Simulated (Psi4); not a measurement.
## Run report: ZnCl2, energy and gradient calculation

- system: ZnCl2
- method: PBE0/cc-pVTZ, RKS (Psi4 1.11)

The run did not end well. The geometry comes from this level: GFN2-xTB.

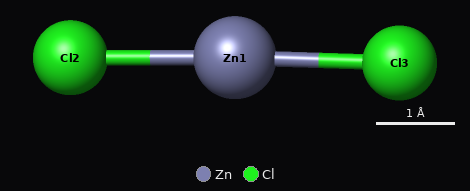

Figure 1. The input geometry (ball-and-stick view, seen on its broad side; atoms are numbered from 1 in the order of the input). Sticks mark near contacts. Bond lengths as drawn: Cl–Zn 2.14 to 2.15 Å.

## Input file (run.py)
```python
import psi4

psi4.set_memory('1600 MB')
psi4.set_num_threads(1)
psi4.core.set_output_file('output.dat', False)

geom = psi4.geometry("""
0 1
Zn    -0.020200    -0.011640     0.000100
Cl    -0.007360    -0.015790     2.144600
Cl     0.027560     0.027430    -2.144700
symmetry c1
no_reorient
no_com
""")

psi4.set_options({
    'basis': 'cc-pVTZ',
    'puream': True,
    'e_convergence': 1e-09,
    'd_convergence': 1e-08,
    'scf_type': 'pk',
    'dft_radial_points': 99,
    'dft_spherical_points': 590,
})

result, w = psi4.gradient('pbe0', molecule=geom, return_wfn=True)
print('gradient / Eh bohr^-1')
print(result.np.round(6))
print(f'energy = {w.energy():.10f} Eh')
for k, v in sorted(psi4.core.scalar_variables().items()):
    print(f'{k:45s} {v:18.10f}')
```

Launch command:
```bash
python run.py
```

## Output
```
gradient() will perform analytic gradient computation.

   => Loading Basis Set <=

    Name: CC-PVTZ
    Role: ORBITAL
    Keyword: BASIS

         ---------------------------------------------------------
                                   SCF
                              RKS Reference
                        1 Threads,   1525 MiB Core
         ---------------------------------------------------------

  ==> Geometry <==

    Molecular point group: c1
    Full point group: C1

    Geometry (in Angstrom), charge = 0, multiplicity = 1:

       Center              X                  Y                   Z               Mass
    ------------   -----------------  -----------------  -----------------  -----------------
         ZN          -0.020200000000    -0.011640000000     0.000100000000    63.929142010000
         CL          -0.007360000000    -0.015790000000     2.144600000000    34.968852682000
         CL           0.027560000000     0.027430000000    -2.144700000000    34.968852682000

  Running in c1 symmetry.

  Rotational constants: A =    381.05263  B =      0.05240  C =      0.05239 [cm^-1]
  Rotational constants: A = 11423670.46546  B =   1570.79705  C =   1570.58109 [MHz]
  Nuclear repulsion =  287.274611560907999

  Charge       = 0
  Multiplicity = 1
  Electrons    = 64
  Nalpha       = 32
  Nbeta        = 32

  ==> Algorithm <==

  SCF Algorithm Type is PK.
  DIIS enabled.
  MOM disabled.
  Fractional occupation disabled.
  Guess Type is SAD.
  Energy threshold   = 1.00e-09
  Density threshold  = 1.00e-08
  Integral threshold = 1.00e-12

  ==> Primary Basis <==

  Basis Set: CC-PVTZ
    Blend: CC-PVTZ
    Number of shells: 44
    Number of basis functions: 136
    Number of Cartesian functions: 162
    Spherical Harmonics?: true
    Max angular momentum: 4

  ==> DFT Potential <==

   => LibXC <=

    Version 7.1.2

   => Composite Functional: PBE0 <=

    PBE0 Hyb-GGA Exchange-Correlation Functional

    Deriv               =              1
    GGA                 =           TRUE
    Meta                =          FALSE

    Exchange Hybrid     =           TRUE
    MP2 Hybrid          =          FALSE

   => Exchange Functionals <=

    0.7500   Perdew, Burke & Ernzerhof

   => Exact (HF) Exchange <=

    0.2500               HF

   => Correlation Functionals <=

    1.0000   Perdew, Burke & Ernzerhof

   => LibXC Density Thresholds  <==

    XC_HYB_GGA_XC_PBEH:  1.00E-15

   => Molecular Quadrature <=

    Radial Scheme          =       TREUTLER
    Pruning Scheme         =           NONE
    Nuclear Scheme         =       TREUTLER

    Blocking Scheme        =         OCTREE
    BS radius alpha        =              1
    Pruning alpha          =              1
    Radial Points          =             99
    Spherical Points       =            590
    Total Points           =         167246
    Total Blocks           =           1374
    Max Points             =            256
    Max Functions          =            136
    Weights Tolerance      =       1.00E-15

  ==> Integral Setup <==

  Using in-core PK algorithm.
   Calculation information:
      Number of atoms:                   3
      Number of AO shells:              44
      Number of primitives:            336
      Number of atomic orbitals:       162
      Number of basis functions:       136

      Integral cutoff                 1.00e-12
      Number of threads:                 1

  Performing in-core PK
  Using 86797172 doubles for integral storage.
  We computed 458145 shell quartets total.
  Whereas there are 490545 unique shell quartets.

  ==> DiskJK: Disk-Based J/K Matrices <==

    J tasked:                  Yes
    K tasked:                  Yes
    wK tasked:                  No
    Memory [MiB]:             1029
    Schwarz Cutoff:          1E-12

  Cached 20.0% of DFT collocation blocks in 0.098 [GiB].

  Minimum eigenvalue in the overlap matrix is 3.9390374354E-04.
  Reciprocal condition number of the overlap matrix is 9.7826113968E-05.
    Using symmetric orthogonalization.

  ==> Pre-Iterations <==

  SCF Guess: Superposition of Atomic Densities via on-the-fly atomic UHF (no occupation information).

   -------------------------
    Irrep   Nso     Nmo
   -------------------------
     A        136     136
   -------------------------
    Total     136     136
   -------------------------

  ==> Iterations <==

                        Total Energy        Delta E     RMS |[F,P]|

   @RKS iter SAD: -2696.45536596459488   -2.69646e+03   0.00000e+00
   @RKS iter   1: -2696.53382411172788   -7.84581e-02   3.29649e-02 DIIS/ADIIS
   @RKS iter   2: -2650.17318333079265    4.63606e+01   7.00068e-02 DIIS/ADIIS
   @RKS iter   3: -2699.25308175181181   -4.90799e+01   9.63198e-03 DIIS/ADIIS
   @RKS iter   4: -2699.37819717046750   -1.25115e-01   2.48203e-03 DIIS/ADIIS
   @RKS iter   5: -2699.43699305625660   -5.87959e-02   8.11855e-04 DIIS/ADIIS
   @RKS iter   6: -2699.44103410005255   -4.04104e-03   3.34792e-04 DIIS/ADIIS
   @RKS iter   7: -2699.44143317244470   -3.99072e-04   9.33480e-05 DIIS
   @RKS iter   8: -2699.44147006656067   -3.68941e-05   1.81411e-05 DIIS
   @RKS iter   9: -2699.44147124093524   -1.17437e-06   1.44863e-06 DIIS
   @RKS iter  10: -2699.44147124660321   -5.66797e-09   1.93620e-07 DIIS
   @RKS iter  11: -2699.44147124673327   -1.30058e-10   6.47623e-08 DIIS
   @RKS iter  12: -2699.44147124675737   -2.41016e-11   1.18413e-08 DIIS
   @RKS iter  13: -2699.44147124675783   -4.54747e-13   3.66159e-09 DIIS
  Energy and wave function converged.

  ==> Post-Iterations <==

   Electrons on quadrature grid:
      Ntotal   =   63.9999995077 ; deviation = -4.923e-07

    Orbital Energies [Eh]
    ---------------------

    Doubly Occupied:

       1A   -347.661380     2A   -101.731120     3A   -101.731023
       4A    -42.401053     5A    -37.341861     6A    -37.341859
       7A    -37.338715     8A     -9.533436     9A     -9.533329
      10A     -7.266215    11A     -7.266111    12A     -7.261438
      13A     -7.261438    14A     -7.261331    15A     -7.261331
      16A     -4.960118    17A     -3.336447    18A     -3.336445
      19A     -3.331647    20A     -0.837246    21A     -0.826210
      22A     -0.591573    23A     -0.591572    24A     -0.591017
      25A     -0.591017    26A     -0.590321    27A     -0.412060
      28A     -0.382914    29A     -0.348760    30A     -0.348756
      31A     -0.335247    32A     -0.335244

    Virtual:

      33A     -0.075444    34A     -0.019304    35A     -0.019157
      36A      0.057106    37A      0.069379    38A      0.133463
      39A      0.133481    40A      0.229533    41A      0.313900
      42A      0.358110    43A      0.358685    44A      0.360335
      45A      0.360362    46A      0.374517    47A      0.410928
      48A      0.410928    49A      0.424608    50A      0.424701
      51A      0.464321    52A      0.464321    53A      0.473319
      54A      0.542789    55A      0.542940    56A      0.566832
      57A      0.566837    58A      0.576456    59A      0.599017
      60A      0.786381    61A      0.862741    62A      0.863000
      63A      0.879559    64A      0.879573    65A      0.921554
      66A      1.072894    67A      1.271628    68A      1.915431
      69A      1.915431    70A      1.928429    71A      1.928430
      72A      1.960648    73A      1.960694    74A      1.968047
      75A      1.968069    76A      1.992194    77A      2.078804
      78A      2.078805    79A      2.080737    80A      2.080749
      81A      2.093189    82A      2.093190    83A      2.096187
      84A      2.096187    85A      2.096315    86A      2.096315
      87A      2.099670    88A      2.212363    89A      2.230741
      90A      2.230780    91A      2.243854    92A      2.296311
      93A      2.296342    94A      2.322470    95A      2.322873
      96A      2.479619    97A      2.568001    98A      2.568001
      99A      2.669433   100A      2.731260   101A      2.732124
     102A      3.174735   103A      3.930589   104A      3.930589
     105A      3.938890   106A      3.938890   107A      3.998173
     108A      3.998258   109A      4.119495   110A      4.248174
     111A      4.248326   112A      4.534776   113A      4.589195
     114A      4.748948   115A      5.038040   116A      9.990737
     117A      9.990738   118A     10.135894   119A     10.136369
     120A     10.482665   121A     15.297158   122A     15.297159
     123A     15.302649   124A     15.302650   125A     15.321720
     126A     15.321989   127A     15.408048   128A     16.015208
     129A     16.015236   130A     16.018653   131A     16.018659
     132A     16.020550   133A     16.020563   134A     16.022289
     135A     16.022295   136A     16.028093

    Final Occupation by Irrep:
              A
    DOCC [    32 ]
    NA   [    32 ]
    NB   [    32 ]

  @RKS Final Energy: -2699.44147124675783

   => Energetics <=

    Nuclear Repulsion Energy =            287.2746115609079993
    One-Electron Energy =               -4326.1007376964553259
    Two-Electron Energy =                1435.3575178136081831
    DFT Exchange-Correlation Energy =     -95.9728629248187275
    Empirical Dispersion Energy =           0.0000000000000000
    VV10 Nonlocal Energy =                  0.0000000000000000
    Total Energy =                      -2699.4414712467582831

Computation Completed

Properties will be evaluated at   0.000000,   0.000000,   0.000000 [a0]

Properties computed using the SCF density matrix

 Multipole Moments:

 ------------------------------------------------------------------------------------
     Multipole            Electronic (a.u.)      Nuclear  (a.u.)        Total (a.u.)
 ------------------------------------------------------------------------------------

 L = 1.  Multiply by 2.5417464519 to convert [e a0] to [Debye]
 Dipole X            :          0.4546979           -0.4962421           -0.0415442
 Dipole Y            :          0.2620084           -0.2859534           -0.0239449
 Dipole Z            :         -0.0012144            0.0024566            0.0012423
 Magnitude           :                                                    0.0479669

 ------------------------------------------------------------------------------------

	total time  =        217 seconds =       3.62 minutes

         ------------------------------------------------------------
                                   SCF GRAD
         ------------------------------------------------------------

  ==> Geometry <==

    Molecular point group: c1
    Full point group: C1

    Geometry (in Angstrom), charge = 0, multiplicity = 1:

       Center              X                  Y                   Z               Mass
    ------------   -----------------  -----------------  -----------------  -----------------
         ZN          -0.020200000000    -0.011640000000     0.000100000000    63.929142010000
         CL          -0.007360000000    -0.015790000000     2.144600000000    34.968852682000
         CL           0.027560000000     0.027430000000    -2.144700000000    34.968852682000

  Nuclear repulsion =  287.274611560907999

  ==> Basis Set <==

  Basis Set: CC-PVTZ
    Blend: CC-PVTZ
    Number of shells: 44
    Number of basis functions: 136
    Number of Cartesian functions: 162
    Spherical Harmonics?: true
    Max angular momentum: 4

  ==> DirectJKGrad: Integral-Direct SCF Gradients <==

    Gradient:                    1
    J tasked:                  Yes
    K tasked:                  Yes
    wK tasked:                  No
    Integrals threads:           1
    Schwarz Cutoff:          1E-12
```

## Outcome

| quantity | value |
| --- | --- |
| outcome | stopped at the time limit |
| hardware | 1 thread of Intel Xeon (Granite Rapids), 192 GiB of memory available, shared host |
| wall time | 7.2 min |
| peak memory | 2 GiB |

The run was cut off by its time limit, so the output is incomplete.
